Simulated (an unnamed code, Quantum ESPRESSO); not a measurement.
# 1T-PdTe2, 1 layer: the energy at a withheld member of a series

**Set-up.** Quantum ESPRESSO 7.5, PBE, GBRV ultrasoft. Cell and atoms are first relaxed; each strained cell is then held and the atoms relax in it. A periodic run with 15 Å of vacuum in the starting cell gives the vacuum levels, and bands follow along a path. The series steps biaxial strain. Energies count from the lowest.

```tsv
biaxial strain	energy (eV)
-4 %	0.0739
-3 %	0.0468
-2 %	0.0233
-1 %	0.0065
0 %	0.0000
1 %	0.0044
2 %	0.0193
3 %	0.0441
```

One more run was made and is withheld. What is the energy at 4 %?

**Worked estimate.** The rows at 2 % and 3 % give a slope of (0.0441 − (0.0193))/(3 − (2)) = 0.0248, so a straight line gives 0.0689 eV. A parabola through these and the row at 1 % gives 0.0788 eV.

What the calculation gave: 0.0783 eV. The line misses by −0.0094 and the parabola by +0.0005 eV. The parabola does better.

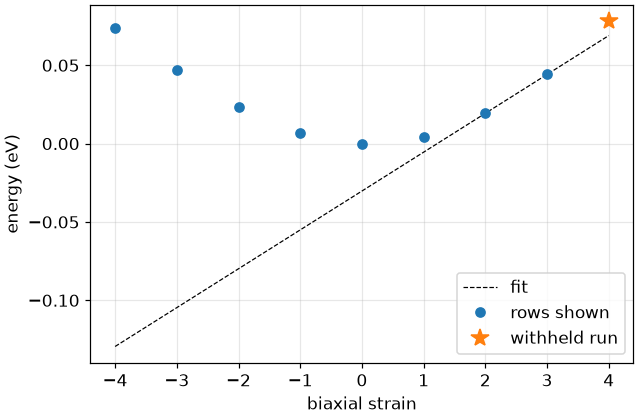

The rows shown, the fit and the withheld run.

**Limits.** Semilocal gaps are too small; the 1×1 cell can't ripple over many cells under compression as a free sheet would. No spin-orbit coupling.

Wall times in the study that this comes from, which may hold more runs than are used here (PBE, Te2Pd, 3 atoms), all on 4 MPI ranks of Arm Neoverse V1, shared host:

| program | run | k-mesh | cutoff | runs | wall time |
| --- | --- | --- | --- | --- | --- |
| Quantum ESPRESSO's pw.x | relaxation of atoms | 12×12×1 | 50 Ry | 9 | 28 s to 2.1 min each |
| Quantum ESPRESSO's pw.x | SCF | 12×12×1 | 40 Ry | 9 | 14 to 17 s each |
| Quantum ESPRESSO's pp.x | post-processing | – | – | 9 | 0.97 to 1 s each |
| Quantum ESPRESSO's pw.x | bands at fixed density | – | 40 Ry | 9 | 17 to 20 s each |

Each time is that of one step. Some steps read the files of earlier runs, which need not all be listed here.

[Logs are printed without paths, hosts, clocks, repeated set-up lines and the standing remarks that a program may print on its own settings, such as how far it seeks lower states.]
